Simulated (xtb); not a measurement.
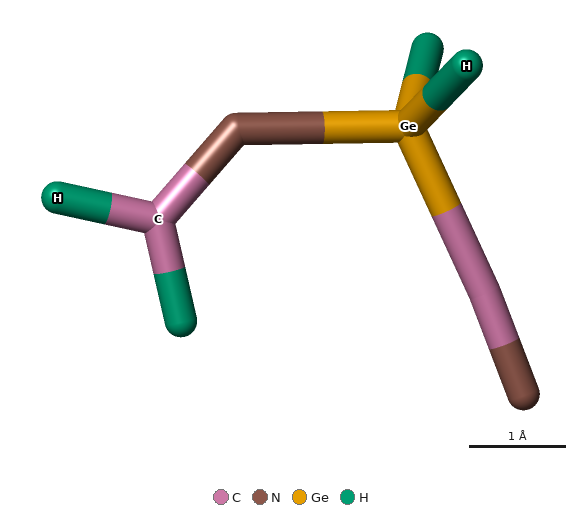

*The structure as given in the input (stick view, seen at a tilt). Sticks mark near contacts.*

Energy and gradient calculation of C$_{2}$H$_{4}$GeN$_{2}$

The run: energy and gradient calculation of C$_{2}$H$_{4}$GeN$_{2}$, SMILES C=[N][GeH2][C]#N. Method and program: GFN2-xTB (xtb 6.7.1).

The geometry comes from this level: GFN2-xTB.

### The input (coord)
```
$coord angs
     1.3034900     1.2353800     0.1450200  C
     0.7567900     0.3766900     0.8737000  N
    -0.5783500    -0.8139600     0.5550400  Ge
    -1.2929100    -0.7600400    -1.2342000  C
    -1.6680400    -0.6716000    -2.3124400  N
     1.0528500     1.4287600    -0.9027400  H
     2.0972200     1.8511900     0.5634900  H
     0.0014200    -2.1692900     0.7971900  H
    -1.6724800    -0.4771400     1.5149300  H
$end
```

### File .CHRG
```
0
```

### File .UHF
```
0
```

Hardware: 1 thread of Intel Xeon @ 2.50GHz (Skylake/Cascade Lake), 16 GiB of memory available, shared host.

Run as:
```bash
xtb --gfn 2 --grad -- coord > run.log
```

### Output
```
* xtb version 6.7.1
   ID    Z sym.   atoms
    1    6 C      1, 4
    2    7 N      2, 5
    3   32 Ge     3
    4    1 H      6-9

           -------------------------------------------------
          |                Calculation Setup                |
           -------------------------------------------------

          program call               : xtb --gfn 2 --grad -- coord
          coordinate file            : coord
          omp threads                :                     1

           -------------------------------------------------
          |                 G F N 2 - x T B                 |
           -------------------------------------------------

      * Hamiltonian:
        H0-scaling (s, p, d)           1.850000    2.230000    2.230000
        zeta-weighting                 0.500000
      * Dispersion:
        s8                             2.700000
        a1                             0.520000
        a2                             5.000000
        s9                             5.000000
      * Repulsion:
        kExp                           1.500000    1.000000
        rExp                           1.000000
      * Coulomb:
        alpha                          2.000000
        third order                    shell-resolved
        anisotropic                    true
        a3                             3.000000
        a5                             4.000000
        cn-shift                       1.200000
        cn-exp                         4.000000
        max-rad                        5.000000

          ...................................................
          :                      SETUP                      :
          :.................................................:
          :  # basis functions                  30          :
          :  # atomic orbitals                  29          :
          :  # shells                           15          :
          :  # electrons                        26          :
          :  max. iterations                   250          :
          :  Hamiltonian                  GFN2-xTB          :
          :  restarted?                      false          :
          :  GBSA solvation                  false          :
          :  PC potential                    false          :
          :  electronic temp.          300.0000000     K    :
          :  accuracy                    1.0000000          :
          :  -> integral cutoff          0.2500000E+02      :
          :  -> integral neglect         0.1000000E-07      :
          :  -> SCF convergence          0.1000000E-05 Eh   :
          :  -> wf. convergence          0.1000000E-03 e    :
          :  Broyden damping             0.4000000          :
          :  net charge                          0          :
          :  unpaired electrons                  0          :
          ...................................................

 iter      E             dE          RMSdq      gap      omega  full diag
   1    -13.6720704 -0.136721E+02  0.915E+00    3.21       0.0  T
   2    -13.6532049  0.188655E-01  0.999E+00    2.84       1.0  T
   3    -14.1989691 -0.545764E+00  0.398E+00    3.19       1.0  T
   4    -14.1876602  0.113089E-01  0.201E+00    2.84       1.0  T
   5    -14.2063683 -0.187081E-01  0.700E-01    3.02       1.0  T
   6    -14.2082531 -0.188483E-02  0.340E-01    2.95       1.0  T
   7    -14.2082814 -0.282376E-04  0.182E-01    2.92       1.0  T
   8    -14.2084354 -0.153971E-03  0.875E-02    2.95       1.0  T
   9    -14.2084497 -0.143451E-04  0.173E-02    2.94       1.9  T
  10    -14.2084507 -0.104273E-05  0.537E-03    2.94       6.2  T
  11    -14.2084509 -0.149404E-06  0.182E-03    2.94      18.3  T
  12    -14.2084509 -0.491494E-08  0.810E-04    2.94      41.2  T
  13    -14.2084509 -0.217487E-08  0.729E-05    2.94     457.3  T

   *** convergence criteria satisfied after 13 iterations ***

         #    Occupation            Energy/Eh            Energy/eV
      -------------------------------------------------------------
         1        2.0000           -0.6712371             -18.2653
       ...           ...                  ...                  ...
         7        2.0000           -0.5060426             -13.7701
         8        2.0000           -0.4951205             -13.4729
         9        2.0000           -0.4938057             -13.4371
        10        2.0000           -0.4807887             -13.0829
        11        2.0000           -0.4550427             -12.3823
        12        2.0000           -0.4290114             -11.6740
        13        2.0000           -0.3904928             -10.6258 (HOMO)
        14                         -0.2823951              -7.6844 (LUMO)
        15                         -0.2463864              -6.7045
        16                         -0.2443065              -6.6479
        17                         -0.1292853              -3.5180
        18                         -0.0976018              -2.6559
       ...                                ...                  ...
        29                          1.0022385              27.2723
      -------------------------------------------------------------
                  HL-Gap            0.1080976 Eh            2.9415 eV
             Fermi-level           -0.3364440 Eh           -9.1551 eV

 SCC (total)                   0 d,  0 h,  0 min,  0.009 sec
 SCC setup                      ...        0 min,  0.000 sec (  0.983%)
 Dispersion                     ...        0 min,  0.000 sec (  0.513%)
 classical contributions        ...        0 min,  0.000 sec (  0.201%)
 integral evaluation            ...        0 min,  0.001 sec ( 11.568%)
 iterations                     ...        0 min,  0.005 sec ( 56.305%)
 molecular gradient             ...        0 min,  0.003 sec ( 28.426%)
 printout                       ...        0 min,  0.000 sec (  1.775%)

         :::::::::::::::::::::::::::::::::::::::::::::::::::::
         ::                     SUMMARY                     ::
         :::::::::::::::::::::::::::::::::::::::::::::::::::::
         :: total energy             -13.995689370189 Eh    ::
         :: gradient norm              0.000487192396 Eh/a0 ::
         :: HOMO-LUMO gap              2.941486652393 eV    ::
         ::.................................................::
         :: SCC energy               -14.208444300823 Eh    ::
         :: -> isotropic ES            0.009145649016 Eh    ::
         :: -> anisotropic ES          0.002886370423 Eh    ::
         :: -> anisotropic XC          0.026019253710 Eh    ::
         :: -> dispersion             -0.005191768802 Eh    ::
         :: repulsion energy           0.212754930634 Eh    ::
         :: add. restraining           0.000000000000 Eh    ::
         :: total charge              -0.000000000000 e     ::
         :::::::::::::::::::::::::::::::::::::::::::::::::::::

           -------------------------------------------------
          |                Property Printout                |
           -------------------------------------------------

    * Orbital Energies and Occupations

         #    Occupation            Energy/Eh            Energy/eV
      -------------------------------------------------------------
         1        2.0000           -0.6712371             -18.2653
         2        2.0000           -0.6550363             -17.8244
         3        2.0000           -0.6471641             -17.6102
         4        2.0000           -0.5784036             -15.7392
         5        2.0000           -0.5388886             -14.6639
         6        2.0000           -0.5186811             -14.1140
         7        2.0000           -0.5060426             -13.7701
         8        2.0000           -0.4951205             -13.4729
         9        2.0000           -0.4938057             -13.4371
        10        2.0000           -0.4807887             -13.0829
        11        2.0000           -0.4550427             -12.3823
        12        2.0000           -0.4290114             -11.6740
        13        2.0000           -0.3904928             -10.6258 (HOMO)
        14                         -0.2823951              -7.6844 (LUMO)
        15                         -0.2463864              -6.7045
        16                         -0.2443065              -6.6479
        17                         -0.1292853              -3.5180
        18                         -0.0976018              -2.6559
        19                         -0.0535545              -1.4573
        20                         -0.0517815              -1.4090
        21                          0.0517058               1.4070
        22                          0.0775905               2.1113
        23                          0.1784128               4.8549
        24                          0.2725217               7.4157
       ...                                ...                  ...
        29                          1.0022385              27.2723
      -------------------------------------------------------------
                  HL-Gap            0.1080976 Eh            2.9415 eV
             Fermi-level           -0.3364440 Eh           -9.1551 eV

     #   Z          covCN         q      C6AA      α(0)
     1   6 C        2.814     0.062    26.593     8.449
     2   7 N        1.743    -0.212    26.388     7.603
     3  32 Ge       3.660     0.166   168.621    23.324
     4   6 C        1.804     0.059    29.692     8.806
     5   7 N        0.912    -0.196    25.243     7.266
     6   1 H        0.924     0.038     2.477     2.461
     7   1 H        0.925     0.060     2.193     2.316
     8   1 H        0.939     0.011     2.873     2.650
     9   1 H        0.939     0.011     2.878     2.652

 Mol. C6AA /au·bohr⁶  :       1603.742970
 Mol. C8AA /au·bohr⁸  :      62902.754831
 Mol. α(0) /au        :         65.527717

Wiberg/Mayer (AO) data.
largest (>0.10) Wiberg bond orders for each atom

 ---------------------------------------------------------------------------
     #   Z sym  total        # sym  WBO       # sym  WBO       # sym  WBO
 ---------------------------------------------------------------------------
     1   6 C    3.952 --     2 N    1.970     7 H    0.955     6 H    0.951
     2   7 N    3.256 --     1 C    1.970     3 Ge   1.092
     3  32 Ge   3.765 --     2 N    1.092     4 C    0.840     8 H    0.833
                             9 H    0.833
     4   6 C    3.891 --     5 N    2.900     3 Ge   0.840
     5   7 N    3.044 --     4 C    2.900
     6   1 H    0.999 --     1 C    0.951
     7   1 H    0.995 --     1 C    0.955
     8   1 H    1.000 --     3 Ge   0.833
     9   1 H    1.000 --     3 Ge   0.833
 ---------------------------------------------------------------------------

Topologies differ in total number of bonds
Writing topology from bond orders to xtbtopo.mol

molecular dipole:
                 x           y           z       tot (Debye)
 q only:        0.422       0.162       0.605
   full:        0.583       0.280       0.698       2.418
molecular quadrupole (traceless):
                xx          xy          yy          xz          yz          zz
 q only:        0.695       1.378       3.518      -4.463      -2.112      -4.213
  q+dip:        0.898       1.516       5.135      -6.709      -3.122      -6.033
   full:        1.579       1.153       6.339      -8.086      -2.992      -7.918

           -------------------------------------------------
          | TOTAL ENERGY              -13.995689370189 Eh   |
          | GRADIENT NORM               0.000487192396 Eh/α |
          | HOMO-LUMO GAP               2.941486652393 eV   |
           -------------------------------------------------

------------------------------------------------------------------------
------------------------------------------------------------------------
 total:
 *  cpu-time:     0 d,  0 h,  0 min,  0.022 sec
 * ratio c/w:     0.994 speedup
 SCF:
 *  cpu-time:     0 d,  0 h,  0 min,  0.009 sec
 * ratio c/w:     0.992 speedup
```

### Standard error
```
normal termination of xtb
```

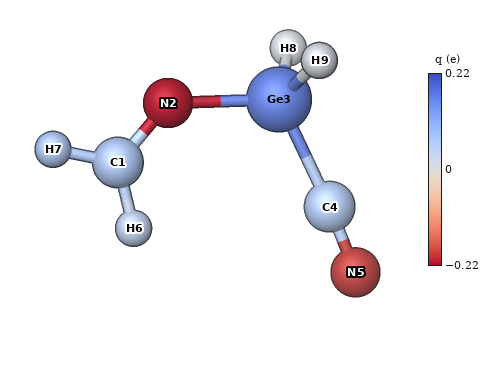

*Mulliken charges, as the colour of each atom (ball-and-stick view, seen at a tilt; atoms are numbered from 1 in the order of the input).*

By element: C +0.06, N −0.21 to −0.20, Ge +0.17 and H +0.01 to +0.06 e.

### Results in brief

- outcome: converged
- electrons treated: 26
- total energy: −13.995689 hartree
- dispersion energy: −0.005192 hartree
- basis functions: 30
- largest force: 0.018 eV/Å
- HOMO: −10.63 eV
- LUMO: −7.68 eV
- dipole moment: 2.42 D
- peak memory: 0.07 GiB
